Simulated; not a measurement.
## Molecular dynamics, with input and output: WH4Cl2 (part 1 of 6)

The run: molecular dynamics of WH4Cl2. Method and program: RHF/def2-SVP.

One setting was made poor on purpose. It belongs to a series of runs on one base structure; here: dynamics from the start.

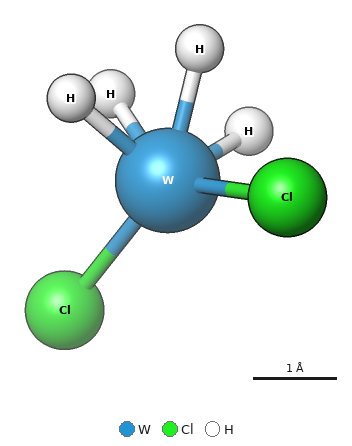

Figure 1. The starting structure (ball-and-stick view, seen at a tilt). Sticks mark near contacts.

**The input**
```yaml
crystal:
  periodic: [false, false, false]
  atoms:
    - { symbol: W, position_ang: [0.0, -0.362126, 0.362126] }
    - { symbol: Cl, position_ang: [0.0, 0.457544, 2.528963] }
    - { symbol: H, position_ang: [1.418448, 0.241551, -0.241551] }
    - { symbol: H, position_ang: [0.0, 1.23629, -0.044153] }
    - { symbol: H, position_ang: [-1.418448, 0.241551, -0.241551] }
    - { symbol: Cl, position_ang: [0.0, -2.528963, -0.457544] }
    - { symbol: H, position_ang: [0.0, 0.044153, -1.23629] }
basis:
  gaussian: { orbitals: def2-SVP }
hamiltonian:
  xc: hf
md:
  timestep: 1.0
  n_steps: 500
  ensemble: nvt_langevin
  temperature: 300.0
  initial_velocities: maxwell_boltzmann
  seed: 549868
  friction: 1.0
```

Launched with:
```bash
dft run input.yaml --threads 1 --pin off --max-ram 2048MiB --backend cpu --events-out ev --progress --plain --runs-dir out
```

**Log**
```
Engine: dft, aarch64-unknown-linux-gnu
Functional definition: HF
  exchange = exact_x
  correlation = 0
912 factors; integrals over basis functions are off by at most 6.4e-4 eV
mean field evaluation 1: about -26865.3361 eV, gradient 3.2e1 eV
mean field evaluation 2: about -26865.5155 eV, gradient 3.2e1 eV
mean field evaluation 4: about -26868.2000 eV, gradient 2.9e0 eV
mean field evaluation 8: about -26868.2478 eV, gradient 2.7e-1 eV
mean field -26868.24862838 eV, -987.3899251400 hartree, gradient 2.4e-5 eV, S^2 0.000000; 0 other end points of the search recorded, 0 dependent functions left out
the calculation of the forces begins
reference -26868.24862838 eV, -987.3899251400 hartree; 26, 26 occupied and 62, 62 virtual orbitals, 912 factors
md step     0: t =     0.00 fs  T =   257.1 K  F+E_penalty+E_count = -26868.24862838 eV  E_kin = 0.232668 eV  (41 SCF iters)
these checks for a lower state are left out or cut short: starts, cluster_reference, orbital_swaps, neighbouring_geometries, increment
912 factors; integrals over basis functions are off by at most 6.1e-4 eV
mean field evaluation 16: about -26868.0171 eV, gradient 1.8e1 eV
mean field -26868.23901817 eV, -987.3895719712 hartree, gradient 6.9e-5 eV, S^2 0.000000; 0 other end points of the search recorded, 0 dependent functions left out
the calculation of the forces begins
reference -26868.23901817 eV, -987.3895719712 hartree; 26, 26 occupied and 62, 62 virtual orbitals, 912 factors
md step     1: t =     1.00 fs  T =   278.6 K  F+E_penalty+E_count = -26868.23901817 eV  E_kin = 0.252044 eV  (42 SCF iters)
[... from here on the SCF iterations and repeated set-up lines of each step are left out, up to the last step ...]
md step     2: t =     2.00 fs  T =   324.6 K  F+E_penalty+E_count = -26868.23242827 eV  E_kin = 0.293705 eV  (41 SCF iters)
md step     3: t =     3.00 fs  T =   294.2 K  F+E_penalty+E_count = -26868.23255105 eV  E_kin = 0.266204 eV  (41 SCF iters)
md step     4: t =     4.00 fs  T =   272.9 K  F+E_penalty+E_count = -26868.21175833 eV  E_kin = 0.246940 eV  (41 SCF iters)
md step     5: t =     5.00 fs  T =   167.4 K  F+E_penalty+E_count = -26868.18511013 eV  E_kin = 0.151492 eV  (40 SCF iters)
md step     6: t =     6.00 fs  T =   324.0 K  F+E_penalty+E_count = -26868.17811384 eV  E_kin = 0.293204 eV  (39 SCF iters)
md step     7: t =     7.00 fs  T =   306.8 K  F+E_penalty+E_count = -26868.17262560 eV  E_kin = 0.277589 eV  (42 SCF iters)
md step     8: t =     8.00 fs  T =   336.9 K  F+E_penalty+E_count = -26868.16678566 eV  E_kin = 0.304831 eV  (40 SCF iters)
md step     9: t =     9.00 fs  T =   440.9 K  F+E_penalty+E_count = -26868.16039127 eV  E_kin = 0.398950 eV  (41 SCF iters)
md step    10: t =    10.00 fs  T =   401.6 K  F+E_penalty+E_count = -26868.15038476 eV  E_kin = 0.363388 eV  (43 SCF iters)
md step    11: t =    11.00 fs  T =   180.9 K  F+E_penalty+E_count = -26868.13690799 eV  E_kin = 0.163726 eV  (42 SCF iters)
md step    12: t =    12.00 fs  T =   432.8 K  F+E_penalty+E_count = -26868.12496237 eV  E_kin = 0.391609 eV  (45 SCF iters)
md step    13: t =    13.00 fs  T =   575.8 K  F+E_penalty+E_count = -26868.11490519 eV  E_kin = 0.520991 eV  (41 SCF iters)
md step    14: t =    14.00 fs  T =   302.2 K  F+E_penalty+E_count = -26868.10059262 eV  E_kin = 0.273413 eV  (41 SCF iters)
md step    15: t =    15.00 fs  T =   211.5 K  F+E_penalty+E_count = -26868.11056481 eV  E_kin = 0.191413 eV  (43 SCF iters)
md step    16: t =    16.00 fs  T =   227.6 K  F+E_penalty+E_count = -26868.12944176 eV  E_kin = 0.205944 eV  (45 SCF iters)
md step    17: t =    17.00 fs  T =   204.8 K  F+E_penalty+E_count = -26868.14408961 eV  E_kin = 0.185347 eV  (45 SCF iters)
md step    18: t =    18.00 fs  T =   318.1 K  F+E_penalty+E_count = -26868.15038362 eV  E_kin = 0.287840 eV  (42 SCF iters)
md step    19: t =    19.00 fs  T =   429.3 K  F+E_penalty+E_count = -26868.14985291 eV  E_kin = 0.388431 eV  (45 SCF iters)
md step    20: t =    20.00 fs  T =   298.4 K  F+E_penalty+E_count = -26868.15260095 eV  E_kin = 0.269970 eV  (42 SCF iters)
md step    21: t =    21.00 fs  T =   436.8 K  F+E_penalty+E_count = -26868.15720861 eV  E_kin = 0.395227 eV  (43 SCF iters)
md step    22: t =    22.00 fs  T =   380.7 K  F+E_penalty+E_count = -26868.13985749 eV  E_kin = 0.344448 eV  (43 SCF iters)
md step    23: t =    23.00 fs  T =   160.5 K  F+E_penalty+E_count = -26868.12554253 eV  E_kin = 0.145253 eV  (44 SCF iters)
md step    24: t =    24.00 fs  T =   317.2 K  F+E_penalty+E_count = -26868.11905995 eV  E_kin = 0.287031 eV  (43 SCF iters)
md step    25: t =    25.00 fs  T =   307.1 K  F+E_penalty+E_count = -26868.11273562 eV  E_kin = 0.277882 eV  (44 SCF iters)
md step    26: t =    26.00 fs  T =   324.2 K  F+E_penalty+E_count = -26868.14449540 eV  E_kin = 0.293381 eV  (43 SCF iters)
md step    27: t =    27.00 fs  T =   230.7 K  F+E_penalty+E_count = -26868.16612161 eV  E_kin = 0.208753 eV  (44 SCF iters)
md step    28: t =    28.00 fs  T =   187.5 K  F+E_penalty+E_count = -26868.17178725 eV  E_kin = 0.169651 eV  (43 SCF iters)
md step    29: t =    29.00 fs  T =   143.0 K  F+E_penalty+E_count = -26868.17787028 eV  E_kin = 0.129399 eV  (44 SCF iters)
md step    30: t =    30.00 fs  T =   191.4 K  F+E_penalty+E_count = -26868.18982730 eV  E_kin = 0.173168 eV  (45 SCF iters)
md step    31: t =    31.00 fs  T =   316.1 K  F+E_penalty+E_count = -26868.19492375 eV  E_kin = 0.285998 eV  (44 SCF iters)
md step    32: t =    32.00 fs  T =   286.0 K  F+E_penalty+E_count = -26868.17888739 eV  E_kin = 0.258758 eV  (40 SCF iters)
md step    33: t =    33.00 fs  T =   208.0 K  F+E_penalty+E_count = -26868.15921933 eV  E_kin = 0.188166 eV  (42 SCF iters)
md step    34: t =    34.00 fs  T =   300.3 K  F+E_penalty+E_count = -26868.16263450 eV  E_kin = 0.271709 eV  (40 SCF iters)
md step    35: t =    35.00 fs  T =   271.9 K  F+E_penalty+E_count = -26868.17132919 eV  E_kin = 0.246030 eV  (43 SCF iters)
md step    36: t =    36.00 fs  T =   424.3 K  F+E_penalty+E_count = -26868.17966430 eV  E_kin = 0.383904 eV  (44 SCF iters)
md step    37: t =    37.00 fs  T =   282.1 K  F+E_penalty+E_count = -26868.17739722 eV  E_kin = 0.255211 eV  (41 SCF iters)
md step    38: t =    38.00 fs  T =   352.5 K  F+E_penalty+E_count = -26868.17732331 eV  E_kin = 0.318976 eV  (42 SCF iters)
md step    39: t =    39.00 fs  T =   453.4 K  F+E_penalty+E_count = -26868.16068101 eV  E_kin = 0.410272 eV  (42 SCF iters)
md step    40: t =    40.00 fs  T =   196.4 K  F+E_penalty+E_count = -26868.11270949 eV  E_kin = 0.177676 eV  (42 SCF iters)
md step    41: t =    41.00 fs  T =   380.6 K  F+E_penalty+E_count = -26868.11284972 eV  E_kin = 0.344409 eV  (45 SCF iters)
md step    42: t =    42.00 fs  T =   309.0 K  F+E_penalty+E_count = -26868.12230709 eV  E_kin = 0.279576 eV  (42 SCF iters)
md step    43: t =    43.00 fs  T =   184.6 K  F+E_penalty+E_count = -26868.12024475 eV  E_kin = 0.167057 eV  (42 SCF iters)
md step    44: t =    44.00 fs  T =   277.9 K  F+E_penalty+E_count = -26868.10752192 eV  E_kin = 0.251424 eV  (44 SCF iters)
md step    45: t =    45.00 fs  T =   174.5 K  F+E_penalty+E_count = -26868.10828777 eV  E_kin = 0.157911 eV  (45 SCF iters)
md step    46: t =    46.00 fs  T =   359.5 K  F+E_penalty+E_count = -26868.11967272 eV  E_kin = 0.325246 eV  (41 SCF iters)
md step    47: t =    47.00 fs  T =   345.7 K  F+E_penalty+E_count = -26868.12931210 eV  E_kin = 0.312776 eV  (41 SCF iters)
md step    48: t =    48.00 fs  T =   513.6 K  F+E_penalty+E_count = -26868.12919016 eV  E_kin = 0.464684 eV  (41 SCF iters)
md step    49: t =    49.00 fs  T =   217.8 K  F+E_penalty+E_count = -26868.10176361 eV  E_kin = 0.197060 eV  (40 SCF iters)
md step    50: t =    50.00 fs  T =   257.7 K  F+E_penalty+E_count = -26868.03490159 eV  E_kin = 0.233173 eV  (42 SCF iters)
md step    51: t =    51.00 fs  T =   262.7 K  F+E_penalty+E_count = -26867.95015443 eV  E_kin = 0.237678 eV  (41 SCF iters)
md step    52: t =    52.00 fs  T =   159.5 K  F+E_penalty+E_count = -26867.95038093 eV  E_kin = 0.144342 eV  (43 SCF iters)
md step    53: t =    53.00 fs  T =   536.5 K  F+E_penalty+E_count = -26868.06074535 eV  E_kin = 0.485427 eV  (43 SCF iters)
md step    54: t =    54.00 fs  T =   391.3 K  F+E_penalty+E_count = -26868.13571686 eV  E_kin = 0.354080 eV  (43 SCF iters)
md step    55: t =    55.00 fs  T =   240.4 K  F+E_penalty+E_count = -26868.13542421 eV  E_kin = 0.217516 eV  (44 SCF iters)
md step    56: t =    56.00 fs  T =   291.4 K  F+E_penalty+E_count = -26868.11180556 eV  E_kin = 0.263665 eV  (41 SCF iters)
md step    57: t =    57.00 fs  T =   273.2 K  F+E_penalty+E_count = -26868.09453716 eV  E_kin = 0.247212 eV  (42 SCF iters)
md step    58: t =    58.00 fs  T =   234.5 K  F+E_penalty+E_count = -26868.07996533 eV  E_kin = 0.212139 eV  (42 SCF iters)
md step    59: t =    59.00 fs  T =   138.7 K  F+E_penalty+E_count = -26868.08889875 eV  E_kin = 0.125471 eV  (42 SCF iters)
md step    60: t =    60.00 fs  T =   485.5 K  F+E_penalty+E_count = -26868.10891353 eV  E_kin = 0.439323 eV  (41 SCF iters)
md step    61: t =    61.00 fs  T =   334.0 K  F+E_penalty+E_count = -26868.09858502 eV  E_kin = 0.302180 eV  (42 SCF iters)
md step    62: t =    62.00 fs  T =   270.4 K  F+E_penalty+E_count = -26868.08856140 eV  E_kin = 0.244670 eV  (42 SCF iters)
md step    63: t =    63.00 fs  T =   286.8 K  F+E_penalty+E_count = -26868.07183140 eV  E_kin = 0.259530 eV  (45 SCF iters)
md step    64: t =    64.00 fs  T =   266.1 K  F+E_penalty+E_count = -26868.04562491 eV  E_kin = 0.240791 eV  (45 SCF iters)
md step    65: t =    65.00 fs  T =   231.0 K  F+E_penalty+E_count = -26868.00849856 eV  E_kin = 0.209007 eV  (45 SCF iters)
md step    66: t =    66.00 fs  T =   256.9 K  F+E_penalty+E_count = -26868.00312002 eV  E_kin = 0.232483 eV  (44 SCF iters)
md step    67: t =    67.00 fs  T =   334.2 K  F+E_penalty+E_count = -26868.01813528 eV  E_kin = 0.302371 eV  (43 SCF iters)
md step    68: t =    68.00 fs  T =   510.3 K  F+E_penalty+E_count = -26868.04220259 eV  E_kin = 0.461698 eV  (43 SCF iters)
md step    69: t =    69.00 fs  T =   320.7 K  F+E_penalty+E_count = -26868.06373348 eV  E_kin = 0.290177 eV  (44 SCF iters)
md step    70: t =    70.00 fs  T =   455.2 K  F+E_penalty+E_count = -26868.07592717 eV  E_kin = 0.411848 eV  (45 SCF iters)
md step    71: t =    71.00 fs  T =   188.2 K  F+E_penalty+E_count = -26868.08433275 eV  E_kin = 0.170285 eV  (44 SCF iters)
md step    72: t =    72.00 fs  T =   276.7 K  F+E_penalty+E_count = -26868.07559621 eV  E_kin = 0.250389 eV  (45 SCF iters)
md step    73: t =    73.00 fs  T =   201.4 K  F+E_penalty+E_count = -26868.05089452 eV  E_kin = 0.182218 eV  (45 SCF iters)
md step    74: t =    74.00 fs  T =   255.4 K  F+E_penalty+E_count = -26868.05298685 eV  E_kin = 0.231075 eV  (43 SCF iters)
md step    75: t =    75.00 fs  T =   407.7 K  F+E_penalty+E_count = -26868.08150834 eV  E_kin = 0.368933 eV  (44 SCF iters)
md step    76: t =    76.00 fs  T =   456.3 K  F+E_penalty+E_count = -26868.11548172 eV  E_kin = 0.412839 eV  (44 SCF iters)
md step    77: t =    77.00 fs  T =   215.6 K  F+E_penalty+E_count = -26868.11675421 eV  E_kin = 0.195104 eV  (45 SCF iters)
md step    78: t =    78.00 fs  T =   196.4 K  F+E_penalty+E_count = -26868.10678827 eV  E_kin = 0.177667 eV  (42 SCF iters)
md step    79: t =    79.00 fs  T =   292.0 K  F+E_penalty+E_count = -26868.11327772 eV  E_kin = 0.264229 eV  (42 SCF iters)
md step    80: t =    80.00 fs  T =   332.1 K  F+E_penalty+E_count = -26868.10231528 eV  E_kin = 0.300469 eV  (43 SCF iters)
md step    81: t =    81.00 fs  T =   210.2 K  F+E_penalty+E_count = -26868.08255965 eV  E_kin = 0.190172 eV  (43 SCF iters)
md step    82: t =    82.00 fs  T =   226.2 K  F+E_penalty+E_count = -26868.07482373 eV  E_kin = 0.204658 eV  (42 SCF iters)
md step    83: t =    83.00 fs  T =   217.0 K  F+E_penalty+E_count = -26868.07444830 eV  E_kin = 0.196329 eV  (42 SCF iters)
md step    84: t =    84.00 fs  T =   290.2 K  F+E_penalty+E_count = -26868.06503058 eV  E_kin = 0.262537 eV  (46 SCF iters)
md step    85: t =    85.00 fs  T =   373.2 K  F+E_penalty+E_count = -26868.06545223 eV  E_kin = 0.337666 eV  (41 SCF iters)
md step    86: t =    86.00 fs  T =   237.5 K  F+E_penalty+E_count = -26868.07548940 eV  E_kin = 0.214852 eV  (41 SCF iters)
md step    87: t =    87.00 fs  T =   286.0 K  F+E_penalty+E_count = -26868.07520770 eV  E_kin = 0.258820 eV  (44 SCF iters)
md step    88: t =    88.00 fs  T =   254.6 K  F+E_penalty+E_count = -26868.06005580 eV  E_kin = 0.230410 eV  (45 SCF iters)
md step    89: t =    89.00 fs  T =   226.5 K  F+E_penalty+E_count = -26868.05467578 eV  E_kin = 0.204975 eV  (44 SCF iters)
md step    90: t =    90.00 fs  T =   425.5 K  F+E_penalty+E_count = -26868.05516410 eV  E_kin = 0.384992 eV  (42 SCF iters)
md step    91: t =    91.00 fs  T =   501.5 K  F+E_penalty+E_count = -26868.01730083 eV  E_kin = 0.453807 eV  (44 SCF iters)
md step    92: t =    92.00 fs  T =   425.6 K  F+E_penalty+E_count = -26867.99037055 eV  E_kin = 0.385067 eV  (44 SCF iters)
md step    93: t =    93.00 fs  T =   211.1 K  F+E_penalty+E_count = -26867.99044958 eV  E_kin = 0.190981 eV  (45 SCF iters)
md step    94: t =    94.00 fs  T =   328.5 K  F+E_penalty+E_count = -26867.99927973 eV  E_kin = 0.297278 eV  (44 SCF iters)
md step    95: t =    95.00 fs  T =   278.3 K  F+E_penalty+E_count = -26868.01324017 eV  E_kin = 0.251769 eV  (44 SCF iters)
md step    96: t =    96.00 fs  T =   304.0 K  F+E_penalty+E_count = -26868.02645576 eV  E_kin = 0.275048 eV  (45 SCF iters)
md step    97: t =    97.00 fs  T =   356.5 K  F+E_penalty+E_count = -26868.05143061 eV  E_kin = 0.322554 eV  (44 SCF iters)
md step    98: t =    98.00 fs  T =   361.3 K  F+E_penalty+E_count = -26868.07120495 eV  E_kin = 0.326952 eV  (45 SCF iters)
md step    99: t =    99.00 fs  T =   184.5 K  F+E_penalty+E_count = -26868.07534357 eV  E_kin = 0.166906 eV  (42 SCF iters)
md step   100: t =   100.00 fs  T =   262.2 K  F+E_penalty+E_count = -26868.09522431 eV  E_kin = 0.237286 eV  (45 SCF iters)
md step   101: t =   101.00 fs  T =   145.7 K  F+E_penalty+E_count = -26868.11016517 eV  E_kin = 0.131797 eV  (44 SCF iters)
md step   102: t =   102.00 fs  T =   345.6 K  F+E_penalty+E_count = -26868.10131697 eV  E_kin = 0.312705 eV  (42 SCF iters)
md step   103: t =   103.00 fs  T =   261.4 K  F+E_penalty+E_count = -26868.06289408 eV  E_kin = 0.236523 eV  (43 SCF iters)
md step   104: t =   104.00 fs  T =   128.7 K  F+E_penalty+E_count = -26868.04178153 eV  E_kin = 0.116495 eV  (44 SCF iters)
md step   105: t =   105.00 fs  T =   279.0 K  F+E_penalty+E_count = -26868.05386105 eV  E_kin = 0.252442 eV  (43 SCF iters)
md step   106: t =   106.00 fs  T =   293.5 K  F+E_penalty+E_count = -26868.06844900 eV  E_kin = 0.265540 eV  (45 SCF iters)
md step   107: t =   107.00 fs  T =   329.1 K  F+E_penalty+E_count = -26868.07327733 eV  E_kin = 0.297736 eV  (43 SCF iters)
md step   108: t =   108.00 fs  T =   314.7 K  F+E_penalty+E_count = -26868.06903971 eV  E_kin = 0.284760 eV  (44 SCF iters)
md step   109: t =   109.00 fs  T =   219.5 K  F+E_penalty+E_count = -26868.05468000 eV  E_kin = 0.198632 eV  (42 SCF iters)
md step   110: t =   110.00 fs  T =   329.5 K  F+E_penalty+E_count = -26868.04920094 eV  E_kin = 0.298150 eV  (44 SCF iters)
md step   111: t =   111.00 fs  T =   229.4 K  F+E_penalty+E_count = -26868.05256679 eV  E_kin = 0.207600 eV  (45 SCF iters)
md step   112: t =   112.00 fs  T =   352.5 K  F+E_penalty+E_count = -26868.06988825 eV  E_kin = 0.318918 eV  (46 SCF iters)
md step   113: t =   113.00 fs  T =   351.2 K  F+E_penalty+E_count = -26868.08236797 eV  E_kin = 0.317767 eV  (40 SCF iters)
md step   114: t =   114.00 fs  T =   313.6 K  F+E_penalty+E_count = -26868.08744622 eV  E_kin = 0.283781 eV  (44 SCF iters)
md step   115: t =   115.00 fs  T =   232.3 K  F+E_penalty+E_count = -26868.08070720 eV  E_kin = 0.210220 eV  (43 SCF iters)
md step   116: t =   116.00 fs  T =   305.2 K  F+E_penalty+E_count = -26868.04490894 eV  E_kin = 0.276165 eV  (42 SCF iters)
md step   117: t =   117.00 fs  T =   331.3 K  F+E_penalty+E_count = -26868.02761784 eV  E_kin = 0.299760 eV  (43 SCF iters)
md step   118: t =   118.00 fs  T =   362.8 K  F+E_penalty+E_count = -26868.02611537 eV  E_kin = 0.328256 eV  (44 SCF iters)
md step   119: t =   119.00 fs  T =   266.6 K  F+E_penalty+E_count = -26868.04092582 eV  E_kin = 0.241183 eV  (46 SCF iters)
md step   120: t =   120.00 fs  T =   294.8 K  F+E_penalty+E_count = -26868.07738717 eV  E_kin = 0.266747 eV  (45 SCF iters)
md step   121: t =   121.00 fs  T =   156.9 K  F+E_penalty+E_count = -26868.08601388 eV  E_kin = 0.141943 eV  (44 SCF iters)
md step   122: t =   122.00 fs  T =   212.9 K  F+E_penalty+E_count = -26868.07851779 eV  E_kin = 0.192661 eV  (44 SCF iters)
md step   123: t =   123.00 fs  T =   394.7 K  F+E_penalty+E_count = -26868.09171036 eV  E_kin = 0.357154 eV  (42 SCF iters)
md step   124: t =   124.00 fs  T =   145.5 K  F+E_penalty+E_count = -26868.09208278 eV  E_kin = 0.131662 eV  (42 SCF iters)
md step   125: t =   125.00 fs  T =   215.3 K  F+E_penalty+E_count = -26868.08863419 eV  E_kin = 0.194844 eV  (45 SCF iters)
md step   126: t =   126.00 fs  T =   198.1 K  F+E_penalty+E_count = -26868.08583738 eV  E_kin = 0.179238 eV  (46 SCF iters)
md step   127: t =   127.00 fs  T =   357.8 K  F+E_penalty+E_count = -26868.06713325 eV  E_kin = 0.323753 eV  (45 SCF iters)
md step   128: t =   128.00 fs  T =   247.2 K  F+E_penalty+E_count = -26868.05242267 eV  E_kin = 0.223663 eV  (47 SCF iters)
md step   129: t =   129.00 fs  T =   270.4 K  F+E_penalty+E_count = -26868.04279690 eV  E_kin = 0.244625 eV  (45 SCF iters)
md step   130: t =   130.00 fs  T =   236.4 K  F+E_penalty+E_count = -26868.02468978 eV  E_kin = 0.213857 eV  (44 SCF iters)
md step   131: t =   131.00 fs  T =   210.0 K  F+E_penalty+E_count = -26868.03052860 eV  E_kin = 0.190051 eV  (44 SCF iters)
md step   132: t =   132.00 fs  T =   351.6 K  F+E_penalty+E_count = -26868.03206067 eV  E_kin = 0.318103 eV  (44 SCF iters)
md step   133: t =   133.00 fs  T =   256.7 K  F+E_penalty+E_count = -26868.01580442 eV  E_kin = 0.232277 eV  (43 SCF iters)
md step   134: t =   134.00 fs  T =   383.8 K  F+E_penalty+E_count = -26868.01506309 eV  E_kin = 0.347227 eV  (42 SCF iters)
md step   135: t =   135.00 fs  T =   174.9 K  F+E_penalty+E_count = -26868.02488008 eV  E_kin = 0.158285 eV  (44 SCF iters)
md step   136: t =   136.00 fs  T =   308.8 K  F+E_penalty+E_count = -26868.04013745 eV  E_kin = 0.279392 eV  (45 SCF iters)
md step   137: t =   137.00 fs  T =   269.6 K  F+E_penalty+E_count = -26868.04945690 eV  E_kin = 0.243931 eV  (44 SCF iters)
md step   138: t =   138.00 fs  T =   163.0 K  F+E_penalty+E_count = -26868.06381638 eV  E_kin = 0.147519 eV  (45 SCF iters)
md step   139: t =   139.00 fs  T =   196.3 K  F+E_penalty+E_count = -26868.08268388 eV  E_kin = 0.177655 eV  (45 SCF iters)
md step   140: t =   140.00 fs  T =   280.0 K  F+E_penalty+E_count = -26868.08894195 eV  E_kin = 0.253324 eV  (43 SCF iters)
md step   141: t =   141.00 fs  T =   307.7 K  F+E_penalty+E_count = -26868.09043954 eV  E_kin = 0.278385 eV  (43 SCF iters)
md step   142: t =   142.00 fs  T =   293.7 K  F+E_penalty+E_count = -26868.08520601 eV  E_kin = 0.265777 eV  (46 SCF iters)
md step   143: t =   143.00 fs  T =   393.1 K  F+E_penalty+E_count = -26868.08349062 eV  E_kin = 0.355646 eV  (47 SCF iters)
md step   144: t =   144.00 fs  T =   163.6 K  F+E_penalty+E_count = -26868.08916244 eV  E_kin = 0.148053 eV  (45 SCF iters)
md step   145: t =   145.00 fs  T =   290.3 K  F+E_penalty+E_count = -26868.08841317 eV  E_kin = 0.262679 eV  (42 SCF iters)
md step   146: t =   146.00 fs  T =   334.8 K  F+E_penalty+E_count = -26868.09305106 eV  E_kin = 0.302964 eV  (42 SCF iters)
md step   147: t =   147.00 fs  T =   407.8 K  F+E_penalty+E_count = -26868.10365032 eV  E_kin = 0.368993 eV  (42 SCF iters)
md step   148: t =   148.00 fs  T =   209.5 K  F+E_penalty+E_count = -26868.10003759 eV  E_kin = 0.189544 eV  (46 SCF iters)
md step   149: t =   149.00 fs  T =   205.8 K  F+E_penalty+E_count = -26868.10502456 eV  E_kin = 0.186225 eV  (42 SCF iters)
md step   150: t =   150.00 fs  T =   215.8 K  F+E_penalty+E_count = -26868.10895398 eV  E_kin = 0.195232 eV  (45 SCF iters)
md step   151: t =   151.00 fs  T =   413.4 K  F+E_penalty+E_count = -26868.09876349 eV  E_kin = 0.374090 eV  (43 SCF iters)
md step   152: t =   152.00 fs  T =   258.9 K  F+E_penalty+E_count = -26868.07446771 eV  E_kin = 0.234219 eV  (43 SCF iters)
md step   153: t =   153.00 fs  T =   428.0 K  F+E_penalty+E_count = -26868.08454472 eV  E_kin = 0.387275 eV  (43 SCF iters)
md step   154: t =   154.00 fs  T =   300.1 K  F+E_penalty+E_count = -26868.11030197 eV  E_kin = 0.271536 eV  (41 SCF iters)
```

Cost: the run behind this (7 atoms in its input) needed 13 min of wall time on one thread of Arm Neoverse V1, with a peak memory of 0.14 GiB. The host was shared, so the time is rough. The program was a development build.
